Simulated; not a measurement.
## Single-point calculation of Cs$_{3}$Hf

System: Cs$_{3}$Hf (4 atoms in the cell).
Method: DFT, PBE, plane waves, PAW, no spin polarisation.

The structure was made by swapping elements on the sites of another compound; it need not be a known phase.

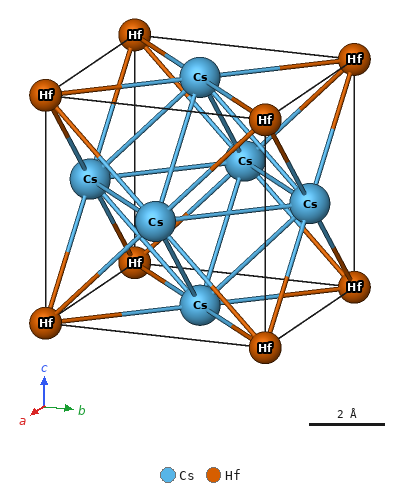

*The structure (ball-and-stick view of the cell of the calculation, seen slightly off an axis).*

Input file
```yaml
crystal:
  lattice:
    - [6.3457120131, 0.0, 0.0]
    - [0.0, 6.3457120131, 0.0]
    - [0.0, 0.0, 6.3457120131]
  atoms:
    - { symbol: Cs, position: [0.0, 0.5, 0.5] }
    - { symbol: Cs, position: [0.5, 0.0, 0.5] }
    - { symbol: Cs, position: [0.5, 0.5, 0.0] }
    - { symbol: Hf, position: [0.0, 0.0, 0.0] }
basis:
  ecutwfc: 420
  xc_grid: 1
kpoints:
  mp_grid: { grid: [8, 8, 8] }
hamiltonian:
  xc: pbe
scf:
  occupations: { method: fermi_dirac, width: 0.1 }
output:
  forces: true
  eigenvalues: true
  stress: true
```

Command:
```bash
dft run input.yaml --threads 1 --pin off --max-ram 2560MiB --backend cpu --events-out ev --progress --plain --runs-dir out
```

What the program printed
```
Engine: dft, aarch64-unknown-linux-gnu
Pseudopotentials: kind: paw
Pseudopotential: Cs, paw, valence charge 9, recommended cutoff 420 eV (normal), Cs.paw
Pseudopotential: Hf, paw, valence charge 26, recommended cutoff 420 eV (normal), Hf.paw
Functional definition: PBE
  parameter kappa = 0.804
  parameter beta = 0.06672455060314922
  exchange = pbe_x(kappa = kappa, mu = beta*pi^2/3)
  correlation = pbe_c(beta = beta)
Crystal: 4 atoms, lattice volume = 255.530 Å³
Basis set: ecut = 420 eV, 4945 PW (Γ)
Bands: 32, of which v1, the nominal top of the filled ones, is band 27 counted from 1 (26 counted from 0)
Symmetry: 48 space group operations
Space group: Pm-3m (ITA 221), of the structure as read, at distance tolerance 6.3e-5 Å
k-points: 35 of 512
Non-local potential: Cs, projectors of the file, l = 0: 3, l = 1: 2, l = 2: 2, l = 3: 2
Non-local potential: Hf, projectors of the file, l = 0: 3, l = 1: 2, l = 2: 2, l = 3: 3
PAW form: soft (Blöchl's): semilocal exchange-correlation on the pseudo side does not see the compensation charge
PAW one-centre angular grid: Cs, 194 points (default); XC on 64 Gauss nodes
PAW one-centre angular grid: Hf, 590 points (default); XC on 64 Gauss nodes
Initial density: superposition of atomic densities (neutral atoms: chi_scale 0, normalization atom), corrected by the library's trained network
Initial wavefunctions: pseudopotential atomic-orbital guess
Functional: x = pbe(κ = 0.804, μ = 0.2195149727645171), c = pbe(β = 0.06672455060314922)
SCF iter   1: F=—  HF=-32728.791614 eV  |F-HF|=—  |Δ(HF+E_count)|=         —  Δρ=3.65e-3  dr2=7.64e-2  ethr=1.77e-3  ⟨swp⟩=6.7  Hψ=4386  notcnv=0
preconditioner: auto → Kerker (q_TF=auto, 2.099 Å⁻¹)  [metal: Δε(μ)=0.017 eV  Ē_g=10.312 eV  σ=0.100 eV  W_gap=0.04  n_scr=32 (ndim 8)  ℏωp=14.5 eV  f_vac=0.000  D(μ)=13.05/eV (n_scr^D=122)]
SCF iter   2: F=—  HF=-32728.788430 eV  |F-HF|=—  |Δ(HF+E_count)|=   3.18e-3  Δρ=2.17e-3  dr2=3.40e-2  ethr=1.44e-4  ⟨swp⟩=9.7  Hψ=8787  notcnv=0
automatic band count: the SCF goes on with 37 bands, as 32 were too few: the levels above may hold too much charge
SCF iter   3: F=—  HF=-32728.784675 eV  |F-HF|=—  |Δ(HF+E_count)|=   3.75e-3  Δρ=1.01e-3  dr2=8.93e-3  ethr=6.41e-5  ⟨swp⟩=1.0  Hψ=1575  notcnv=0
SCF iter   4: F=—  HF=-32728.785332 eV  |F-HF|=—  |Δ(HF+E_count)|=   6.57e-4  Δρ=6.61e-4  dr2=1.33e-3  ethr=1.69e-5  ⟨swp⟩=2.1  Hψ=2278  notcnv=0
SCF iter   5: F=—  HF=-32728.783486 eV  |F-HF|=—  |Δ(HF+E_count)|=   1.85e-3  Δρ=1.77e-4  dr2=1.00e-4  ethr=2.51e-6  ⟨swp⟩=2.0  Hψ=2262  notcnv=0
SCF iter   6: F=—  HF=-32728.783572 eV  |F-HF|=—  |Δ(HF+E_count)|=   8.65e-5  Δρ=9.26e-5  dr2=5.06e-5  ethr=1.89e-7  ⟨swp⟩=2.0  Hψ=2318  notcnv=0
SCF iter   7: F=—  HF=-32728.783516 eV  |F-HF|=—  |Δ(HF+E_count)|=   5.56e-5  Δρ=1.78e-5  dr2=3.90e-6  ethr=9.55e-8  ⟨swp⟩=2.1  Hψ=2218  notcnv=0
SCF iter   8: F=—  HF=-32728.783517 eV  |F-HF|=—  |Δ(HF+E_count)|=   2.76e-7  Δρ=6.98e-6  dr2=3.79e-7  ethr=7.36e-9  ⟨swp⟩=1.7  Hψ=1351  notcnv=0
SCF iter   9: F=-32728.783517 eV  HF=-32728.783517 eV  |F-HF|=6.31e-8  |Δ(HF+E_count)|=   4.81e-8  Δρ=2.77e-6  dr2=6.58e-8  ethr=1.89e-10  ⟨swp⟩=6.7  Hψ=5397  notcnv=0
SCF 1 converged in 9 iterations: F = -32728.783517 eV  dr2 = 6.58e-8
  greatest PAW one-centre occupation: 0.999 electrons in one spin orbital (limit 2), on the Hf atom at site 3 (counted from 0), in its partial waves of l = 0
SCF converged after 9 iterations
Free energy (F): -32728.783517 eV
Harris-Foulkes:  -32728.783517 eV  (|F-HF|=6.31e-8)
Internal energy: -32728.375981 eV  (E = F + TS)
E sigma→0 (E₀):  -32728.579749 eV
Entropy (-TS):   -0.407536 eV (-101.884 meV/atom)
Fermi energy:    5.274878 eV
--- Per-component energies (eV) ---
  E_band       = -559.137811
  E_kinetic    = 845.142579
  E_local      = -9561.954173  (includes V_loc(G=0)·N_el)
  E_nonlocal   = -1153.983666
  E_hartree    = 4293.627295
  E_xc         = -816.479352
  E_vxc        = -636.732598  (∫ρ·V_xc dr)
  E_paw        = -22127.143198  (= ΣΔE_a)
  E_vpaw       = 1361.115954  (= ΣTr[D̂ρ^β])
  E_aug_tail   = -0.000005  (compensation charges beyond the density's cutoff)
  E_ewald      = -4207.585460
  E_smearing   = -0.407536  (= −TS)
  E_closure    = 0.000000  (closes the sum)
  Σ components = -32728.783517   (vs F -32728.783517, Δ=0.00e0)
--- Forces (eV/Å), atoms counted from 1 ---
  atom   1  Cs     0.00000000     0.00000000     0.00000000
  atom   2  Cs     0.00000000    -0.00000000     0.00000000
  atom   3  Cs     0.00000000    -0.00000000     0.00000000
  atom   4  Hf    -0.00000000     0.00000000     0.00000000
  max |Σ_I F_I| component: 2.49e-29 eV/Å
--- Stress (GPa, compression-positive) ---
        0.085388       0.000000       0.000000
        0.000000       0.085388       0.000000
        0.000000       0.000000       0.085388
  P = ⅓ Tr σ = 0.0854 GPa (0.854 kbar)
--- Band table (eV; the first three rows and the last of 35) ---
  k-point 0: bands = ["-58.4687", "-27.0470", "-27.0470", "-27.0470", "-17.9363", "-17.8548", "-17.8548", "-8.4363", "-8.4329", "-8.4329", "-8.4329", "-8.4300", "-8.4300", "-8.4300", "-5.0565", "-5.0565", "-5.0565", "-4.6397", "-4.6397", "-4.6397", "-4.5136", "-4.5136", "-4.5136", "2.1208", "4.8224", "4.8452", "4.8452", "5.2638", "5.2638", "5.2638", "7.1244", "7.1244", "7.1244", "7.4677", "7.4677", "7.4677", "7.8833"]
  k-point 1: bands = ["-58.4687", "-27.0470", "-27.0470", "-27.0470", "-17.9336", "-17.8576", "-17.8548", "-8.4363", "-8.4329", "-8.4329", "-8.4329", "-8.4300", "-8.4300", "-8.4300", "-5.0458", "-5.0458", "-5.0410", "-4.6446", "-4.6446", "-4.6426", "-4.5398", "-4.5215", "-4.5215", "2.1950", "4.8367", "4.8980", "4.9153", "5.2829", "5.2997", "5.2997", "6.7329", "6.9607", "6.9607", "7.4241", "7.6117", "7.6117", "7.9184"]
  k-point 2: bands = ["-58.4687", "-27.0470", "-27.0470", "-27.0470", "-17.9260", "-17.8652", "-17.8547", "-8.4363", "-8.4329", "-8.4329", "-8.4329", "-8.4300", "-8.4300", "-8.4300", "-5.0171", "-5.0171", "-4.9951", "-4.6609", "-4.6609", "-4.6495", "-4.6111", "-4.5390", "-4.5390", "2.3973", "4.7813", "5.0324", "5.1497", "5.3320", "5.4005", "5.4005", "6.1929", "6.6806", "6.6806", "7.3155", "7.8680", "7.8680", "8.0338"]
  k-point 34: bands = ["-58.4687", "-27.0470", "-27.0470", "-27.0470", "-17.8814", "-17.8814", "-17.8814", "-8.4363", "-8.4329", "-8.4329", "-8.4329", "-8.4300", "-8.4300", "-8.4300", "-5.3159", "-4.9528", "-4.9528", "-4.9528", "-4.5915", "-4.5915", "-4.4586", "-4.4586", "-4.4586", "2.7886", "4.9333", "4.9333", "4.9333", "5.7578", "5.7578", "6.2900", "6.2900", "6.2900", "6.9119", "6.9119", "6.9119", "7.5681", "8.4589"]
```

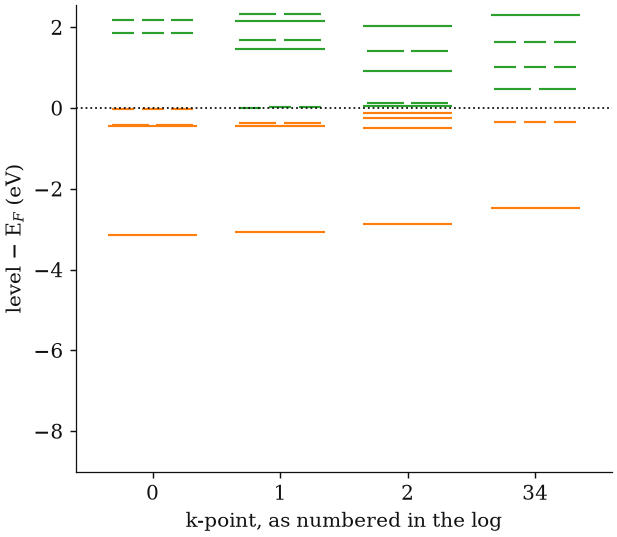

*Kohn–Sham levels near the Fermi level (dotted) at the few k-points that the log prints; levels within 0.02 eV of each other stand side by side.*

The system is metallic on the full mesh.

Key numbers

- outcome: converged
- space group (tolerance 0.01 Å): Pm-3m (221)
- electrons treated: 53
- free energy: −32728.7835 eV
- Fermi energy: 5.275 eV
- gap on the k-point mesh: none (metallic)
- pressure: 0.09 GPa
- largest force (length of the vector): under 0.001 eV/Å
- hardware: 1 thread of Arm Neoverse V1, 24 GiB of memory available, shared host
- wall time: 26 s
- peak memory: 0.57 GiB

Remarks

Settings chosen away from the usual ones: basis.xc_grid set to 1; scf.occupations.method set to fermi_dirac (from gaussian). Spin–orbit coupling is left out, which matters for Hf.
